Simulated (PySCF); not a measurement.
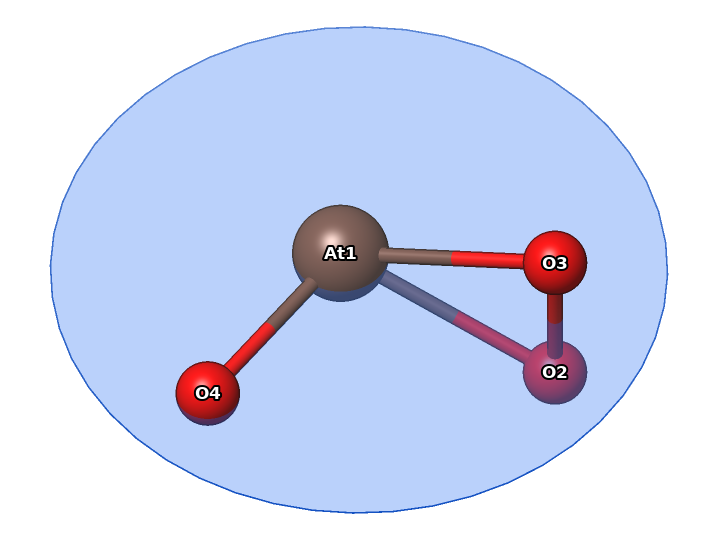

A disc through the centre of mass is drawn in. Distant atoms are faded towards the background colour. The species has charge +1 and is a spin singlet. Computed geometry: PBE0/def2-TZVP with core potentials optimisation.

### Is the plane of the disc a mirror plane of the structure?

Yes. The reflection leaves At1, O4 in place and moves O2 ↔ O3. The point group is Cs.

Timing: the calculation behind this (4 atoms in its input) took 49 s of wall time on 4 threads (processor not recorded).
